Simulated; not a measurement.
## GeSiH7O: molecular dynamics (part 1 of 3)

The run: molecular dynamics of GeSiH7O, multiplicity 2. Method and program: UKS PBE/def2-SVP.

It belongs to a series of runs on one base structure; here: dynamics from the highest image of the converged band.

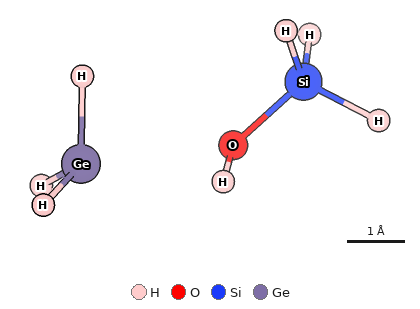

Figure 1. The structure as given in the input (ball-and-stick view, seen at a tilt). Sticks mark near contacts.

**The input**
```yaml
crystal:
  periodic: [false, false, false]
  atoms:
    - { symbol: H, position_ang: [1.094441, 0.073325, 0.351384] }
    - { symbol: O, position_ang: [1.015394, 0.219958, -0.612217] }
    - { symbol: Si, position_ang: [0.435867, 1.736608, -1.075006] }
    - { symbol: Ge, position_ang: [-0.619094, -1.876767, 1.283517] }
    - { symbol: H, position_ang: [1.315665, 2.851007, -0.565218] }
    - { symbol: H, position_ang: [-0.966427, 1.9911, -0.581145] }
    - { symbol: H, position_ang: [0.447439, 1.734774, -2.572891] }
    - { symbol: H, position_ang: [-0.895385, -2.370746, 2.733578] }
    - { symbol: H, position_ang: [-1.924471, -1.392774, 0.596316] }
    - { symbol: H, position_ang: [0.096571, -2.966588, 0.44148] }
magnetization:
  spin_polarized: true
  initial_magnetization: 1
basis:
  gaussian: { orbitals: def2-SVP }
hamiltonian:
  xc: pbe
md:
  timestep: 0.5
  n_steps: 200
  ensemble: nve
  temperature: 300.0
  initial_velocities: maxwell_boltzmann
  seed: 8133
```

Hardware: 4 threads of Arm Neoverse N1, 16 GiB of memory available, shared host.

Command:
```bash
dft run input.yaml --threads 4 --pin off --max-ram 5120MiB --backend cpu --events-out ev --progress --plain --runs-dir out
```

**Log**
```
Engine: dft, aarch64-unknown-linux-gnu
Functional definition: PBE
  parameter kappa = 0.804
  parameter beta = 0.06672455060314922
  exchange = pbe_x(kappa = kappa, mu = beta*pi^2/3)
  correlation = pbe_c(beta = beta)
1096 factors; their error is unknown
mean field evaluation 1: about -66524.0235 eV, gradient 3.9e1 eV
mean field evaluation 2: about -66479.1821 eV, gradient 1.0e2 eV
mean field evaluation 4: about -66529.4093 eV, gradient 3.8e0 eV
mean field evaluation 8: about -66529.4605 eV, gradient 3.5e-1 eV
mean field evaluation 16: about -66529.3900 eV, gradient 1.2e-4 eV
mean field -66529.38997536 eV, -2444.9099863542 hartree, gradient 1.2e-5 eV, S^2 0.751417; 0 other end points of the search recorded, 0 dependent functions left out
the calculation of the forces begins
reference -66529.39001791 eV, -2444.9099879178 hartree; 31, 30 occupied and 68, 69 virtual orbitals, 1096 factors
md step     0: t =     0.00 fs  T =   300.0 K  F+E_penalty+E_count = -66529.38997536 eV  E_kin = 0.310224 eV  conserved = -66529.07975136 eV  (30 SCF iters)
these checks for a lower state are left out or cut short: starts, cluster_reference, orbital_swaps, neighbouring_geometries, increment
1096 factors; their error is unknown
mean field -66529.38480214 eV, -2444.9097962421 hartree, gradient 1.0e-5 eV, S^2 0.751422; 0 other end points of the search recorded, 0 dependent functions left out
the calculation of the forces begins
reference -66529.38484465 eV, -2444.9097978041 hartree; 31, 30 occupied and 68, 69 virtual orbitals, 1096 factors
md step     1: t =     0.50 fs  T =   295.0 K  F+E_penalty+E_count = -66529.38480214 eV  E_kin = 0.305103 eV  conserved = -66529.07969865 eV  (30 SCF iters)
[... from here on the SCF iterations and repeated set-up lines of each step are left out, up to the last step ...]
md step     2: t =     1.00 fs  T =   281.6 K  F+E_penalty+E_count = -66529.37072686 eV  E_kin = 0.291192 eV  conserved = -66529.07953439 eV  (30 SCF iters)
md step     3: t =     1.50 fs  T =   262.2 K  F+E_penalty+E_count = -66529.35039067 eV  E_kin = 0.271093 eV  conserved = -66529.07929806 eV  (30 SCF iters)
md step     4: t =     2.00 fs  T =   240.3 K  F+E_penalty+E_count = -66529.32756167 eV  E_kin = 0.248519 eV  conserved = -66529.07904299 eV  (30 SCF iters)
md step     5: t =     2.50 fs  T =   220.0 K  F+E_penalty+E_count = -66529.30628575 eV  E_kin = 0.227461 eV  conserved = -66529.07882506 eV  (30 SCF iters)
md step     6: t =     3.00 fs  T =   204.3 K  F+E_penalty+E_count = -66529.29000196 eV  E_kin = 0.211311 eV  conserved = -66529.07869097 eV  (30 SCF iters)
md step     7: t =     3.50 fs  T =   195.5 K  F+E_penalty+E_count = -66529.28081898 eV  E_kin = 0.202153 eV  conserved = -66529.07866627 eV  (30 SCF iters)
md step     8: t =     4.00 fs  T =   193.8 K  F+E_penalty+E_count = -66529.27914002 eV  E_kin = 0.200397 eV  conserved = -66529.07874298 eV  (30 SCF iters)
md step     9: t =     4.50 fs  T =   198.1 K  F+E_penalty+E_count = -66529.28377407 eV  E_kin = 0.204888 eV  conserved = -66529.07888643 eV  (30 SCF iters)
md step    10: t =     5.00 fs  T =   206.4 K  F+E_penalty+E_count = -66529.29248752 eV  E_kin = 0.213442 eV  conserved = -66529.07904534 eV  (30 SCF iters)
md step    11: t =     5.50 fs  T =   216.2 K  F+E_penalty+E_count = -66529.30278797 eV  E_kin = 0.223613 eV  conserved = -66529.07917509 eV  (30 SCF iters)
md step    12: t =     6.00 fs  T =   225.6 K  F+E_penalty+E_count = -66529.31258946 eV  E_kin = 0.233328 eV  conserved = -66529.07926153 eV  (30 SCF iters)
md step    13: t =     6.50 fs  T =   233.2 K  F+E_penalty+E_count = -66529.32045369 eV  E_kin = 0.241136 eV  conserved = -66529.07931756 eV  (30 SCF iters)
md step    14: t =     7.00 fs  T =   237.9 K  F+E_penalty+E_count = -66529.32540031 eV  E_kin = 0.246033 eV  conserved = -66529.07936716 eV  (30 SCF iters)
md step    15: t =     7.50 fs  T =   239.0 K  F+E_penalty+E_count = -66529.32656430 eV  E_kin = 0.247145 eV  conserved = -66529.07941888 eV  (30 SCF iters)
md step    16: t =     8.00 fs  T =   235.6 K  F+E_penalty+E_count = -66529.32309113 eV  E_kin = 0.243639 eV  conserved = -66529.07945259 eV  (29 SCF iters)
md step    17: t =     8.50 fs  T =   227.3 K  F+E_penalty+E_count = -66529.31443679 eV  E_kin = 0.235003 eV  conserved = -66529.07943342 eV  (29 SCF iters)
md step    18: t =     9.00 fs  T =   214.2 K  F+E_penalty+E_count = -66529.30087848 eV  E_kin = 0.221537 eV  conserved = -66529.07934105 eV  (29 SCF iters)
md step    19: t =     9.50 fs  T =   197.9 K  F+E_penalty+E_count = -66529.28385275 eV  E_kin = 0.204673 eV  conserved = -66529.07917929 eV  (29 SCF iters)
md step    20: t =    10.00 fs  T =   180.8 K  F+E_penalty+E_count = -66529.26589206 eV  E_kin = 0.186913 eV  conserved = -66529.07897870 eV  (30 SCF iters)
md step    21: t =    10.50 fs  T =   165.7 K  F+E_penalty+E_count = -66529.25014709 eV  E_kin = 0.171363 eV  conserved = -66529.07878415 eV  (30 SCF iters)
md step    22: t =    11.00 fs  T =   155.7 K  F+E_penalty+E_count = -66529.23967929 eV  E_kin = 0.161039 eV  conserved = -66529.07864071 eV  (24 SCF iters)
md step    23: t =    11.50 fs  T =   153.0 K  F+E_penalty+E_count = -66529.23674708 eV  E_kin = 0.158165 eV  conserved = -66529.07858193 eV  (25 SCF iters)
md step    24: t =    12.00 fs  T =   158.3 K  F+E_penalty+E_count = -66529.24227064 eV  E_kin = 0.163647 eV  conserved = -66529.07862324 eV  (25 SCF iters)
md step    25: t =    12.50 fs  T =   171.0 K  F+E_penalty+E_count = -66529.25559175 eV  E_kin = 0.176834 eV  conserved = -66529.07875773 eV  (25 SCF iters)
md step    26: t =    13.00 fs  T =   189.2 K  F+E_penalty+E_count = -66529.27458997 eV  E_kin = 0.195633 eV  conserved = -66529.07895687 eV  (29 SCF iters)
md step    27: t =    13.50 fs  T =   209.8 K  F+E_penalty+E_count = -66529.29614454 eV  E_kin = 0.216969 eV  conserved = -66529.07917558 eV  (29 SCF iters)
md step    28: t =    14.00 fs  T =   229.7 K  F+E_penalty+E_count = -66529.31684670 eV  E_kin = 0.237482 eV  conserved = -66529.07936495 eV  (29 SCF iters)
md step    29: t =    14.50 fs  T =   245.9 K  F+E_penalty+E_count = -66529.33376257 eV  E_kin = 0.254274 eV  conserved = -66529.07948842 eV  (29 SCF iters)
md step    30: t =    15.00 fs  T =   256.7 K  F+E_penalty+E_count = -66529.34499166 eV  E_kin = 0.265456 eV  conserved = -66529.07953520 eV  (29 SCF iters)
md step    31: t =    15.50 fs  T =   261.4 K  F+E_penalty+E_count = -66529.34982676 eV  E_kin = 0.270304 eV  conserved = -66529.07952238 eV  (29 SCF iters)
md step    32: t =    16.00 fs  T =   260.2 K  F+E_penalty+E_count = -66529.34851382 eV  E_kin = 0.269039 eV  conserved = -66529.07947447 eV  (29 SCF iters)
md step    33: t =    16.50 fs  T =   253.8 K  F+E_penalty+E_count = -66529.34187043 eV  E_kin = 0.262464 eV  conserved = -66529.07940600 eV  (29 SCF iters)
md step    34: t =    17.00 fs  T =   243.4 K  F+E_penalty+E_count = -66529.33105735 eV  E_kin = 0.251744 eV  conserved = -66529.07931333 eV  (29 SCF iters)
md step    35: t =    17.50 fs  T =   230.6 K  F+E_penalty+E_count = -66529.31761375 eV  E_kin = 0.238426 eV  conserved = -66529.07918800 eV  (29 SCF iters)
md step    36: t =    18.00 fs  T =   217.1 K  F+E_penalty+E_count = -66529.30356702 eV  E_kin = 0.224531 eV  conserved = -66529.07903594 eV  (29 SCF iters)
md step    37: t =    18.50 fs  T =   205.4 K  F+E_penalty+E_count = -66529.29133328 eV  E_kin = 0.212448 eV  conserved = -66529.07888496 eV  (29 SCF iters)
md step    38: t =    19.00 fs  T =   197.8 K  F+E_penalty+E_count = -66529.28329606 eV  E_kin = 0.204521 eV  conserved = -66529.07877539 eV  (29 SCF iters)
md step    39: t =    19.50 fs  T =   195.8 K  F+E_penalty+E_count = -66529.28120245 eV  E_kin = 0.202465 eV  conserved = -66529.07873775 eV  (29 SCF iters)
md step    40: t =    20.00 fs  T =   200.1 K  F+E_penalty+E_count = -66529.28566027 eV  E_kin = 0.206874 eV  conserved = -66529.07878577 eV  (29 SCF iters)
md step    41: t =    20.50 fs  T =   209.9 K  F+E_penalty+E_count = -66529.29591947 eV  E_kin = 0.217009 eV  conserved = -66529.07891000 eV  (29 SCF iters)
md step    42: t =    21.00 fs  T =   223.3 K  F+E_penalty+E_count = -66529.31000262 eV  E_kin = 0.230918 eV  conserved = -66529.07908439 eV  (29 SCF iters)
md step    43: t =    21.50 fs  T =   237.7 K  F+E_penalty+E_count = -66529.32510494 eV  E_kin = 0.245831 eV  conserved = -66529.07927408 eV  (29 SCF iters)
md step    44: t =    22.00 fs  T =   250.2 K  F+E_penalty+E_count = -66529.33814864 eV  E_kin = 0.258708 eV  conserved = -66529.07944049 eV  (29 SCF iters)
md step    45: t =    22.50 fs  T =   258.1 K  F+E_penalty+E_count = -66529.34639620 eV  E_kin = 0.266845 eV  conserved = -66529.07955134 eV  (29 SCF iters)
md step    46: t =    23.00 fs  T =   259.6 K  F+E_penalty+E_count = -66529.34801078 eV  E_kin = 0.268432 eV  conserved = -66529.07957859 eV  (29 SCF iters)
md step    47: t =    23.50 fs  T =   254.3 K  F+E_penalty+E_count = -66529.34247818 eV  E_kin = 0.262964 eV  conserved = -66529.07951410 eV  (29 SCF iters)
md step    48: t =    24.00 fs  T =   243.1 K  F+E_penalty+E_count = -66529.33072772 eV  E_kin = 0.251350 eV  conserved = -66529.07937753 eV  (29 SCF iters)
md step    49: t =    24.50 fs  T =   227.9 K  F+E_penalty+E_count = -66529.31484652 eV  E_kin = 0.235638 eV  conserved = -66529.07920896 eV  (29 SCF iters)
md step    50: t =    25.00 fs  T =   211.2 K  F+E_penalty+E_count = -66529.29744721 eV  E_kin = 0.218391 eV  conserved = -66529.07905626 eV  (29 SCF iters)
md step    51: t =    25.50 fs  T =   195.3 K  F+E_penalty+E_count = -66529.28092772 eV  E_kin = 0.201977 eV  conserved = -66529.07895100 eV  (29 SCF iters)
md step    52: t =    26.00 fs  T =   181.9 K  F+E_penalty+E_count = -66529.26697444 eV  E_kin = 0.188079 eV  conserved = -66529.07889572 eV  (29 SCF iters)
md step    53: t =    26.50 fs  T =   171.8 K  F+E_penalty+E_count = -66529.25650443 eV  E_kin = 0.177634 eV  conserved = -66529.07887062 eV  (29 SCF iters)
md step    54: t =    27.00 fs  T =   165.5 K  F+E_penalty+E_count = -66529.24994717 eV  E_kin = 0.171093 eV  conserved = -66529.07885424 eV  (29 SCF iters)
md step    55: t =    27.50 fs  T =   163.2 K  F+E_penalty+E_count = -66529.24756488 eV  E_kin = 0.168724 eV  conserved = -66529.07884047 eV  (29 SCF iters)
md step    56: t =    28.00 fs  T =   165.1 K  F+E_penalty+E_count = -66529.24955561 eV  E_kin = 0.170715 eV  conserved = -66529.07884048 eV  (29 SCF iters)
md step    57: t =    28.50 fs  T =   171.2 K  F+E_penalty+E_count = -66529.25589473 eV  E_kin = 0.177021 eV  conserved = -66529.07887360 eV  (29 SCF iters)
md step    58: t =    29.00 fs  T =   180.9 K  F+E_penalty+E_count = -66529.26605178 eV  E_kin = 0.187098 eV  conserved = -66529.07895401 eV  (29 SCF iters)
md step    59: t =    29.50 fs  T =   193.1 K  F+E_penalty+E_count = -66529.27877770 eV  E_kin = 0.199696 eV  conserved = -66529.07908122 eV  (29 SCF iters)
md step    60: t =    30.00 fs  T =   205.9 K  F+E_penalty+E_count = -66529.29210609 eV  E_kin = 0.212867 eV  conserved = -66529.07923879 eV  (29 SCF iters)
md step    61: t =    30.50 fs  T =   216.8 K  F+E_penalty+E_count = -66529.30361058 eV  E_kin = 0.224215 eV  conserved = -66529.07939532 eV  (29 SCF iters)
md step    62: t =    31.00 fs  T =   223.8 K  F+E_penalty+E_count = -66529.31088974 eV  E_kin = 0.231377 eV  conserved = -66529.07951300 eV  (29 SCF iters)
md step    63: t =    31.50 fs  T =   225.0 K  F+E_penalty+E_count = -66529.31217272 eV  E_kin = 0.232618 eV  conserved = -66529.07955434 eV  (29 SCF iters)
md step    64: t =    32.00 fs  T =   219.9 K  F+E_penalty+E_count = -66529.30690383 eV  E_kin = 0.227411 eV  conserved = -66529.07949326 eV  (29 SCF iters)
md step    65: t =    32.50 fs  T =   209.6 K  F+E_penalty+E_count = -66529.29611756 eV  E_kin = 0.216785 eV  conserved = -66529.07933229 eV  (29 SCF iters)
md step    66: t =    33.00 fs  T =   196.6 K  F+E_penalty+E_count = -66529.28239011 eV  E_kin = 0.203282 eV  conserved = -66529.07910774 eV  (29 SCF iters)
md step    67: t =    33.50 fs  T =   184.1 K  F+E_penalty+E_count = -66529.26925874 eV  E_kin = 0.190373 eV  conserved = -66529.07888597 eV  (29 SCF iters)
md step    68: t =    34.00 fs  T =   175.5 K  F+E_penalty+E_count = -66529.26019097 eV  E_kin = 0.181451 eV  conserved = -66529.07873997 eV  (30 SCF iters)
md step    69: t =    34.50 fs  T =   172.9 K  F+E_penalty+E_count = -66529.25746436 eV  E_kin = 0.178748 eV  conserved = -66529.07871608 eV  (31 SCF iters)
md step    70: t =    35.00 fs  T =   176.6 K  F+E_penalty+E_count = -66529.26145914 eV  E_kin = 0.182647 eV  conserved = -66529.07881196 eV  (31 SCF iters)
md step    71: t =    35.50 fs  T =   185.4 K  F+E_penalty+E_count = -66529.27069945 eV  E_kin = 0.191722 eV  conserved = -66529.07897715 eV  (31 SCF iters)
md step    72: t =    36.00 fs  T =   196.7 K  F+E_penalty+E_count = -66529.28259203 eV  E_kin = 0.203445 eV  conserved = -66529.07914748 eV  (31 SCF iters)
md step    73: t =    36.50 fs  T =   208.1 K  F+E_penalty+E_count = -66529.29442025 eV  E_kin = 0.215147 eV  conserved = -66529.07927307 eV  (31 SCF iters)
md step    74: t =    37.00 fs  T =   217.4 K  F+E_penalty+E_count = -66529.30412945 eV  E_kin = 0.224795 eV  conserved = -66529.07933480 eV  (31 SCF iters)
md step    75: t =    37.50 fs  T =   223.7 K  F+E_penalty+E_count = -66529.31064660 eV  E_kin = 0.231305 eV  conserved = -66529.07934163 eV  (31 SCF iters)
md step    76: t =    38.00 fs  T =   226.7 K  F+E_penalty+E_count = -66529.31376557 eV  E_kin = 0.234449 eV  conserved = -66529.07931651 eV  (31 SCF iters)
md step    77: t =    38.50 fs  T =   226.8 K  F+E_penalty+E_count = -66529.31379783 eV  E_kin = 0.234513 eV  conserved = -66529.07928470 eV  (31 SCF iters)
md step    78: t =    39.00 fs  T =   224.3 K  F+E_penalty+E_count = -66529.31119045 eV  E_kin = 0.231929 eV  conserved = -66529.07926185 eV  (31 SCF iters)
md step    79: t =    39.50 fs  T =   219.5 K  F+E_penalty+E_count = -66529.30626744 eV  E_kin = 0.227015 eV  conserved = -66529.07925267 eV  (31 SCF iters)
md step    80: t =    40.00 fs  T =   212.7 K  F+E_penalty+E_count = -66529.29915625 eV  E_kin = 0.219905 eV  conserved = -66529.07925088 eV  (31 SCF iters)
md step    81: t =    40.50 fs  T =   203.7 K  F+E_penalty+E_count = -66529.28990571 eV  E_kin = 0.210668 eV  conserved = -66529.07923765 eV  (31 SCF iters)
md step    82: t =    41.00 fs  T =   193.0 K  F+E_penalty+E_count = -66529.27876191 eV  E_kin = 0.199569 eV  conserved = -66529.07919267 eV  (30 SCF iters)
md step    83: t =    41.50 fs  T =   181.2 K  F+E_penalty+E_count = -66529.26647798 eV  E_kin = 0.187374 eV  conserved = -66529.07910387 eV  (32 SCF iters)
md step    84: t =    42.00 fs  T =   169.7 K  F+E_penalty+E_count = -66529.25448946 eV  E_kin = 0.175510 eV  conserved = -66529.07897910 eV  (32 SCF iters)
md step    85: t =    42.50 fs  T =   160.5 K  F+E_penalty+E_count = -66529.24477140 eV  E_kin = 0.165919 eV  conserved = -66529.07885241 eV  (32 SCF iters)
md step    86: t =    43.00 fs  T =   155.2 K  F+E_penalty+E_count = -66529.23930069 eV  E_kin = 0.160527 eV  conserved = -66529.07877413 eV  (32 SCF iters)
md step    87: t =    43.50 fs  T =   155.2 K  F+E_penalty+E_count = -66529.23928525 eV  E_kin = 0.160499 eV  conserved = -66529.07878607 eV  (32 SCF iters)
md step    88: t =    44.00 fs  T =   160.2 K  F+E_penalty+E_count = -66529.24453883 eV  E_kin = 0.165643 eV  conserved = -66529.07889551 eV  (31 SCF iters)
md step    89: t =    44.50 fs  T =   168.6 K  F+E_penalty+E_count = -66529.25337980 eV  E_kin = 0.174311 eV  conserved = -66529.07906835 eV  (31 SCF iters)
md step    90: t =    45.00 fs  T =   177.8 K  F+E_penalty+E_count = -66529.26315158 eV  E_kin = 0.183904 eV  conserved = -66529.07924735 eV  (30 SCF iters)
```

Cost: the PBE/def2-SVP dynamics run behind this (10 atoms in its input) took 7.5 min of wall time on 4 threads of Arm Neoverse N1. The machine was shared, and the program was a development build.
